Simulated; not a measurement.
# Sr on the Be(0001) surface

Sr atoms on one face of a Be(0001) slab of four planes, one for every nine atoms of the outermost plane. The atoms were relaxed with PBE. Deeper planes are drawn paler.

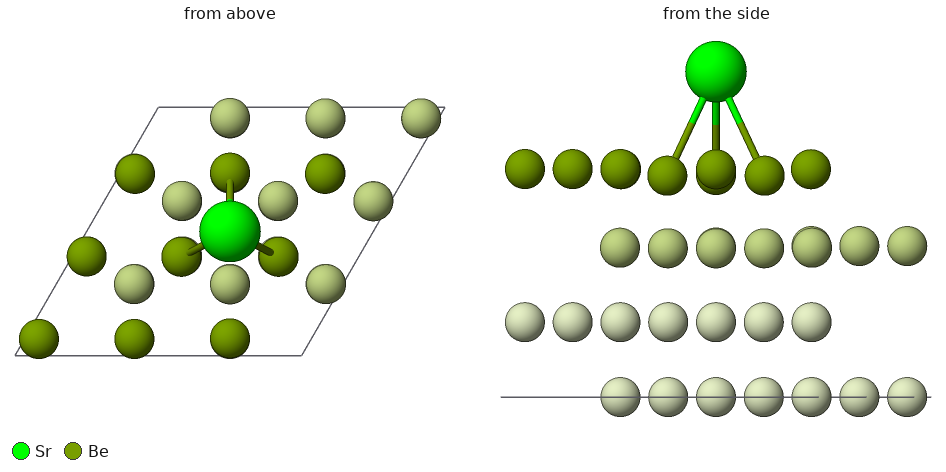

Each Sr sits in a hollow between three atoms, 2.39 Å above the outermost plane of Be, with Sr–Be distances of 2.82–2.85 Å. No atom of the second plane lies below it, which makes it the fcc hollow. Whether another site would be lower in energy isn't told by this run.

Measured cost: 10 min on 4 threads of Arm Neoverse V1, shared host (relaxation of atoms, PBE, SrBe36, 37 atoms, k-mesh 5×5×1, cutoff 420 eV).
